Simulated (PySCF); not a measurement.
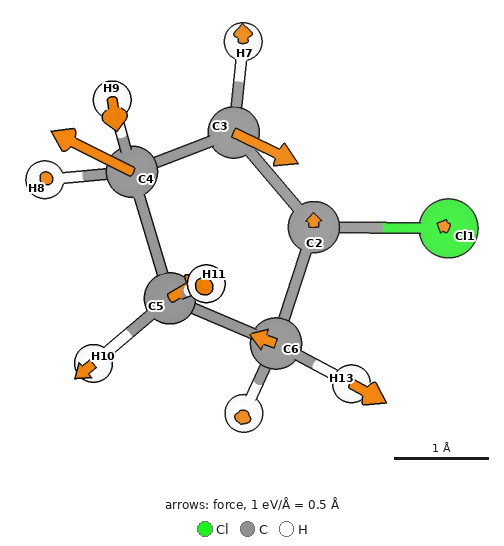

Starting geometry of C5H7Cl with the computed forces as orange arrows. Style: ball-and-stick. Shown at a tilt.

The start comes from GFN2-xTB. Its atoms were then displaced at random by about 0.01 Å.

Method: PySCF, PBE0-D3(BJ)/def2-TZVP geometry optimisation, gas phase. 

Question: Is this structure relaxed? If not, where do the atoms go?

Answer: It isn't relaxed: the largest force vector, on a C atom, is 2.18 eV/Å. The final displacements follow the starting forces only in part (cosine between the two patterns 0.35). An H atom moves most after the best rigid fit: 0.072 Å. By element the largest moves are H 0.072 Å, C 0.039 Å, Cl 0.031 Å. Among the contacts that change: C–C 1.461 → 1.499 Å, C–H 1.129 → 1.093 Å, C–H 1.065 → 1.092 Å, C–H 1.106 → 1.092 Å. Bond angles that change, for instance: C–C–C 106.6° → 103.4°. Over 11 geometry steps the energy falls by 2.23 kcal/mol. Cost: 7 min on 1 thread of Arm Neoverse N1, on a shared host.
